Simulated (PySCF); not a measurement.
## Run report: SiF2 (charge +1), geometry relaxation

System: SiF2, charge +1, multiplicity 2.
Method: HF/6-31G*, UHF (PySCF 2.14.0).

The atoms were displaced at random from an optimised geometry. The geometry is that of the parent species in another charge or spin state. Figures and captions count atoms from 1; the log counts them from 0 in places.

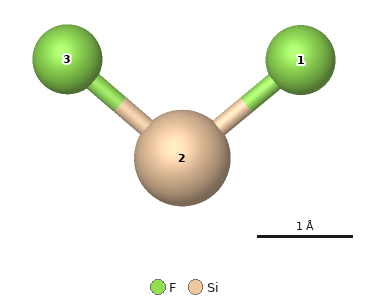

Figure 1. The starting structure (ball-and-stick view, seen on its broad side; atoms are numbered from 1 in the order of the input). Bond lengths as drawn: F–Si 1.60 to 1.62 Å.

## Key numbers

| quantity | value |
| --- | --- |
| outcome | converged |
| total energy | −487.525885 hartree |
| basis functions | 46 |
| ⟨S²⟩ | 0.753 |
| zero-point energy | 0.005822 hartree |
| wavenumbers, lowest and highest | 335 and 1206 cm⁻¹ |
| hardware | 1 thread of Arm Neoverse V1, 24 GiB of memory available, shared host |
| wall time | 15 s |
| peak memory | 0.14 GiB |

## The input (run.py)
```python
from pyscf import gto, scf, symm
from pyscf.hessian import thermo
from pyscf.geomopt.geometric_solver import kernel as optimise

mol = gto.M(
    atom='''
F      0.354138     2.343487     0.414544
Si    -1.142959    -0.114508    -0.615539
F      0.824608    -2.264638     0.170359
''',
    max_memory=1860,
    spin=1,
    charge=1,
    verbose=3,
    unit='bohr',
    basis='6-31g*',
)

mf = scf.UHF(mol)
mf.conv_tol = 1e-10
mf = mf.newton()
converged, mol_eq = optimise(mf, maxsteps=80)
print('converged:', converged)
print(mol_eq.tostring())

mf.reset(mol_eq)
mol = mol_eq
mf.kernel()
etot = mf.e_tot
print('Final energy', etot)
hess = mf.Hessian().kernel()
modes = thermo.harmonic_analysis(mol, hess)
thermo.dump_normal_mode(mol, modes)
symm.geom.TOLERANCE = 1e-3  # for the symmetry number
th = thermo.thermo(mf, modes['freq_au'], 298.15, 101325)
thermo.dump_thermo(mol, th)
```

Launched with:
```bash
OMP_NUM_THREADS=1 python run.py
```

## Log
```
#|     Arguments passed to driver run_optimizer():      |#
customengine              <pyscf.geomopt.geometric_solver.PySCFEngine object>
maxiter                   80
----------------------------------------------------------
Custom engine selected.
Bonds will be generated from interatomic distances less than 1.20 times sum of covalent radii
9 internal coordinates being used (instead of 9 Cartesians)
Internal coordinate system (atoms numbered from 1):
Distance 1-2
Distance 2-3
Angle 1-2-3
Translation-X 1-3
Translation-Y 1-3
Translation-Z 1-3
Rotation-A 1-3
Rotation-B 1-3
Rotation-C 1-3
<class 'geometric.internal.Distance'> : 2
<class 'geometric.internal.Angle'> : 1
<class 'geometric.internal.TranslationX'> : 1
<class 'geometric.internal.TranslationY'> : 1
<class 'geometric.internal.TranslationZ'> : 1
<class 'geometric.internal.RotationA'> : 1
<class 'geometric.internal.RotationB'> : 1
<class 'geometric.internal.RotationC'> : 1
> ===== Optimization Info: ====
> Job type: Energy minimization
> Maximum number of optimization cycles: 80
> Initial / maximum trust radius (Angstrom): 0.100 / 0.300
> Convergence Criteria:
> Will converge when all 5 criteria are reached:
>  |Delta-E| < 1.00e-06
>  RMS-Grad  < 3.00e-04
>  Max-Grad  < 4.50e-04
>  RMS-Disp  < 1.20e-03
>  Max-Disp  < 1.80e-03
> === End Optimization Info ===

Geometry optimization cycle 1
Cartesian coordinates (Angstrom)
 Atom        New coordinates             dX        dY        dZ
   F   0.187402   1.240120   0.219367    0.000000  0.000000  0.000000
  Si  -0.604828  -0.060595  -0.325729    0.000000  0.000000  0.000000
   F   0.436364  -1.198395   0.090150    0.000000  0.000000  0.000000

WARN: HOMO -0.301021854602515 >= LUMO -0.301021854602515

converged SCF energy = -487.506084071313  <S^2> = 0.75573425  2S+1 = 2.0057261
--------------- SecondOrderUHF_Scanner gradients ---------------
         x                y                z
0 F     0.0471558484     0.0382014017     0.0283061559
1 Si    -0.0937576855    -0.0171183630    -0.0500699260
2 F     0.0466018371    -0.0210830387     0.0217637701
----------------------------------------------
cycle 1: E = -487.506084071  dE = -487.506  norm(grad) = 0.138437
Step    0 : Gradient = 7.993e-02/1.077e-01 (rms/max) Energy = -487.5060840713
Hessian Eigenvalues: 5.00000e-02 5.00000e-02 5.00000e-02 ... 2.50000e-01 4.79603e-01 5.17276e-01

Geometry optimization cycle 2
Cartesian coordinates (Angstrom)
 Atom        New coordinates             dX        dY        dZ
   F   0.127392   1.295521   0.194323   -0.060010  0.055402 -0.025044
  Si  -0.501107  -0.046640  -0.270864    0.103721  0.013955  0.054865
   F   0.392653  -1.267751   0.060329   -0.043711 -0.069356 -0.029821
converged SCF energy = -487.524170738952  <S^2> = 0.75381846  2S+1 = 2.0038148
--------------- SecondOrderUHF_Scanner gradients ---------------
         x                y                z
0 F     0.0136750050     0.0156359923     0.0086897191
1 Si    -0.0282402229    -0.0052764564    -0.0150939800
2 F     0.0145652179    -0.0103595359     0.0064042609
----------------------------------------------
cycle 2: E = -487.524170739  dE = -0.0180867  norm(grad) = 0.0438253
Step    1 : Displace = 9.810e-02/1.182e-01 (rms/max) Trust = 1.000e-01 (=) Grad = 2.530e-02/3.245e-02 (rms/max) E (change) = -487.5241707390 (-1.809e-02) Quality = 1.184
Hessian Eigenvalues: 5.00000e-02 5.00000e-02 5.00000e-02 ... 2.29888e-01 4.17808e-01 5.05714e-01

Geometry optimization cycle 3
Cartesian coordinates (Angstrom)
 Atom        New coordinates             dX        dY        dZ
   F   0.103904   1.305114   0.183245   -0.023488  0.009592 -0.011078
  Si  -0.458202  -0.040813  -0.248163    0.042905  0.005827  0.022701
   F   0.373236  -1.283171   0.048706   -0.019417 -0.015419 -0.011623
converged SCF energy = -487.525789483098  <S^2> = 0.75331403  2S+1 = 2.0033113
--------------- SecondOrderUHF_Scanner gradients ---------------
         x                y                z
0 F    -0.0027187649    -0.0078182815    -0.0022247083
1 Si     0.0052889683     0.0030932573     0.0030490541
2 F    -0.0025702034     0.0047250242    -0.0008243458
----------------------------------------------
cycle 3: E = -487.525789483  dE = -0.00161874  norm(grad) = 0.012244
Step    2 : Displace = 3.608e-02/4.889e-02 (rms/max) Trust = 1.414e-01 (+) Grad = 7.069e-03/8.571e-03 (rms/max) E (change) = -487.5257894831 (-1.619e-03) Quality = 0.854
Hessian Eigenvalues: 5.00000e-02 5.00000e-02 5.00000e-02 ... 2.10715e-01 5.00908e-01 5.37513e-01

Geometry optimization cycle 4
Cartesian coordinates (Angstrom)
 Atom        New coordinates             dX        dY        dZ
   F   0.103646   1.313338   0.183980   -0.000258  0.008224  0.000735
  Si  -0.458391  -0.041968  -0.248383   -0.000189 -0.001155 -0.000219
   F   0.373683  -1.290239   0.048190    0.000447 -0.007069 -0.000516
converged SCF energy = -487.525884861359  <S^2> = 0.75343824  2S+1 = 2.0034353
--------------- SecondOrderUHF_Scanner gradients ---------------
         x                y                z
0 F     0.0002427462     0.0003169489     0.0001584097
1 Si    -0.0003364385    -0.0003576504    -0.0002109351
2 F     0.0000936922     0.0000407015     0.0000525253
----------------------------------------------
cycle 4: E = -487.525884861  dE = -9.53783e-05  norm(grad) = 0.000695175
Step    3 : Displace = 6.326e-03/8.278e-03 (rms/max) Trust = 2.000e-01 (+) Grad = 4.014e-04/5.344e-04 (rms/max) E (change) = -487.5258848614 (-9.538e-05) Quality = 0.965
Hessian Eigenvalues: 5.00000e-02 5.00000e-02 5.00000e-02 ... 2.08310e-01 5.04994e-01 5.54289e-01

Geometry optimization cycle 5
Cartesian coordinates (Angstrom)
 Atom        New coordinates             dX        dY        dZ
   F   0.103225   1.313668   0.183799   -0.000421  0.000330 -0.000182
  Si  -0.457727  -0.041789  -0.248022    0.000664  0.000180  0.000361
   F   0.373439  -1.290749   0.048011   -0.000243 -0.000510 -0.000179
converged SCF energy = -487.525885304314  <S^2> = 0.75343549  2S+1 = 2.0034325
--------------- SecondOrderUHF_Scanner gradients ---------------
         x                y                z
0 F     0.0000113149     0.0000068353     0.0000065460
1 Si    -0.0000198726    -0.0000078142    -0.0000110545
2 F     0.0000085577     0.0000009788     0.0000045085
----------------------------------------------
cycle 5: E = -487.525885304  dE = -4.42955e-07  norm(grad) = 2.98379e-05
```

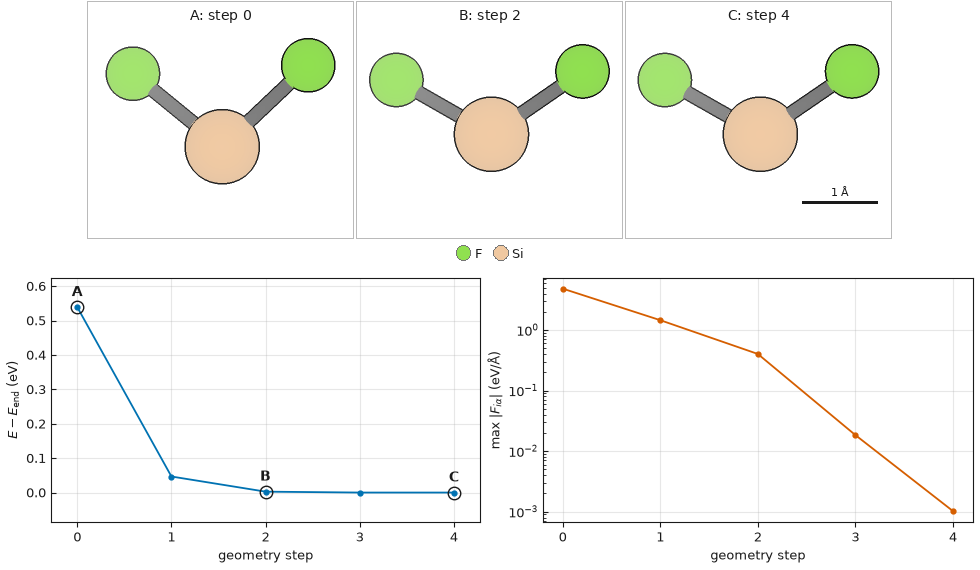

Figure 2. Frames of the relaxation (ball-and-stick view, seen at a tilt) above the curves, on which the letters mark them (steps are counted from 0).

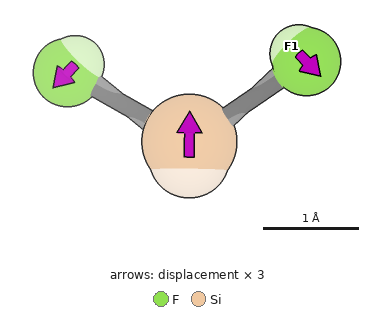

Figure 3. Start (faint) and end (solid) with the displacements as pink arrows, magnified 3 times (ball-and-stick view, seen at a tilt). The two geometries are laid on each other by the best rigid fit. Si2 moves most after the best rigid fit: 0.17 Å. By element the largest moves are Si 0.17 Å, F 0.12 Å. Among the contacts that change: F1–Si2 1.618 → 1.529 Å, Si2–F3 1.597 → 1.529 Å. Among the angles that change: F1–Si2–F3 99.5° → 118.0°. Over 4 geometry steps the energy falls by 0.539 eV. The largest force component goes from 4.8 to 0.001 eV/Å. (Atoms are counted from 1 in the order of the input.)

```
Step    4 : Displace = 6.515e-04/7.777e-04 (rms/max) Trust = 2.828e-01 (+) Grad = 1.723e-05/2.405e-05 (rms/max) E (change) = -487.5258853043 (-4.430e-07) Quality = 1.058
Hessian Eigenvalues: 5.00000e-02 5.00000e-02 5.00000e-02 ... 2.08310e-01 5.04994e-01 5.54289e-01
Converged! =D

converged: True
F           0.10322499        1.31366762        0.18379862
Si         -0.45772676       -0.04178863       -0.24802181
F           0.37343944       -1.29074893        0.04801132

WARN: HOMO -0.265901859248889 >= LUMO -0.265901859248889

converged SCF energy = -487.525885304316  <S^2> = 0.75343542  2S+1 = 2.0034325
Final energy -487.52588530431626
Mode                                 0                   1                   2
Irrep
Freq [cm^-1]                      334.6972           1014.4224           1206.4974
Reduced mass [au]                  21.0036             20.8903             22.6525
Force const [Dyne/A]                1.3863             12.6658             19.4276
Char temp [K]                     481.5547           1459.5280           1735.8811
Normal mode                   x     y     z       x     y     z       x     y     z
       0   F                -0.08  0.11 -0.03   -0.05 -0.12 -0.04   -0.04 -0.10 -0.03
       1  Si                 0.09  0.01  0.05    0.09  0.01  0.05   -0.01  0.13  0.01
       2   F                -0.06 -0.12 -0.04   -0.08  0.11 -0.03    0.06 -0.09  0.02
temperature 298.1500 [K]
pressure 101325.00 [Pa]
Rotational constants [GHz] 50.49434 7.73914 6.71062
Symmetry number 2
Zero-point energy (ZPE) 0.00582 [Eh]   15285.984 [J/mol]
                           tot       elec      trans        rot        vib
Entropy [J/mol/K]       260.165      5.763    161.013     87.674      5.715
Cv [J/mol/K]             34.017      0.000     12.472     12.472      9.073
Cp [J/mol/K]             42.331      0.000     20.786     12.472      9.073
Internal energy [J/mol]                      3718.434   3718.434  16414.186
Internal energy [Eh]   -487.51680  -487.52589
Enthalpy [J/mol]                             6197.391   3718.434  16414.186
Enthalpy [Eh]          -487.51586
Gibbs free energy [J/mol]                  -41808.738 -22421.560  14710.375
Gibbs free energy [Eh] -487.54540
```

## Trajectory as extended XYZ (Å, eV, eV/Å), 5 frames, from step=0 to step=4
```
3
Properties=species:S:1:pos:R:3:forces:R:3 step=0 energy=-13265.71635
F     0.1874    1.2401    0.2194   -2.4249  -1.9644  -1.4556
Si   -0.6048   -0.0606   -0.3257    4.8212   0.8803   2.5747
F     0.4364   -1.1984    0.0901   -2.3964   1.0841  -1.1191
3
Properties=species:S:1:pos:R:3:forces:R:3 step=1 energy=-13266.20851
F     0.1274    1.2955    0.1943   -0.7032  -0.8040  -0.4468
Si   -0.5011   -0.0466   -0.2709    1.4522   0.2713   0.7762
F     0.3927   -1.2678    0.0603   -0.7490   0.5327  -0.3293
3
Properties=species:S:1:pos:R:3:forces:R:3 step=2 energy=-13266.25256
F     0.1039    1.3051    0.1832    0.1398   0.4020   0.1144
Si   -0.4582   -0.0408   -0.2482   -0.2720  -0.1591  -0.1568
F     0.3732   -1.2832    0.0487    0.1322  -0.2430   0.0424
3
Properties=species:S:1:pos:R:3:forces:R:3 step=3 energy=-13266.25516
F     0.1036    1.3133    0.1840   -0.0125  -0.0163  -0.0081
Si   -0.4584   -0.0420   -0.2484    0.0173   0.0184   0.0108
F     0.3737   -1.2902    0.0482   -0.0048  -0.0021  -0.0027
3
Properties=species:S:1:pos:R:3:forces:R:3 step=4 energy=-13266.25517
F     0.1032    1.3137    0.1838   -0.0006  -0.0004  -0.0003
Si   -0.4577   -0.0418   -0.2480    0.0010   0.0004   0.0006
F     0.3734   -1.2907    0.0480   -0.0004  -0.0001  -0.0002
```

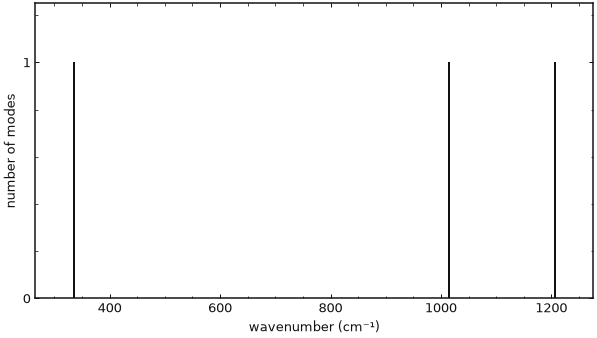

Figure 4. Harmonic vibrational wavenumbers from the force constants; neighbouring modes closer than 4 cm⁻¹ are counted in one stick. 3 modes from 335 to 1206 cm⁻¹, none imaginary.
